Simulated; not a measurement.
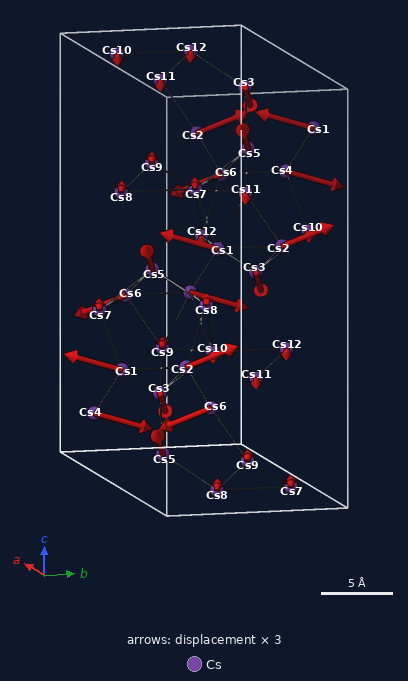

A relaxation of solid Cs (built on the alpha-boron_166 type). The starting structure is drawn; red arrows show the displacements (the part carried along by the change of the cell is left out), 3 times their true length.

The picture is a ball-and-stick view of the conventional cell (3 times the calculation's cell), seen from a free direction. Lengths and directions refer to the drawn axes.

Case: alpha-boron type (R-3m, No. 166).

These are results of an electronic-structure code, DFT PBE, scalar-relativistic, plane waves, PAW, not measurements. Set-up: plane-wave cutoff 420 eV; k-point mesh 6 × 6 × 6; occupations gaussian; smearing width 0.1 eV; no spin polarisation; cell and atoms relaxed; force threshold 0.01 eV/Å; at most 80 steps.

**What did the optimiser do to the structure, and how much energy did it gain?**

The largest moves relative to the cell, 1.54 Å, are those of Cs1, Cs2, Cs3, Cs4, Cs5 and Cs6. Cs1 goes along [1 −1 0]. The drawn cell changes as follows: a = b 12.865 → 12.429 Å (−3.4 %), c 32.909 → 40.164 Å (+22.0 %); the volume changes by +13.9 %. Among the contacts that change: Cs1–Cs2 8.277 → 5.331 Å, Cs1–Cs2 (another image) 4.587 → 7.097 Å, Cs1–Cs7 4.709 → 5.543 Å, Cs1–Cs4 4.372 → 5.027 Å. Bonds break: Cs1–Cs2 (4.59 → 7.10 Å), Cs1–Cs3 (4.59 → 7.10 Å), Cs2–Cs3 (4.59 → 7.10 Å), Cs4–Cs5 (4.59 → 7.10 Å). Among the angles between lasting bonds that change: Cs3–Cs5–Cs11 129.2° → 170.0°, Cs7–Cs5–Cs8 107.0° → 92.7°, Cs3–Cs5–Cs7 124.0° → 118.9°. The space group stays R-3m (No. 166). After 11 accepted moves (14 points after the start) the energy has fallen by 1.569 eV per cell of the calculation. Largest force component: 0.3 eV/Å at the start, 0.0011 eV/Å at the end. Pressure: 0.51 GPa at the start and 0.02 GPa at the end. The line search rejected the trial steps at points 11, 12 of the run. At 1 point the geometry stayed and the basis and grid were re-selected for the new cell (energy shift of 18.8 meV per cell of the calculation at most each time). The run took about 40 core-minutes on a shared host.
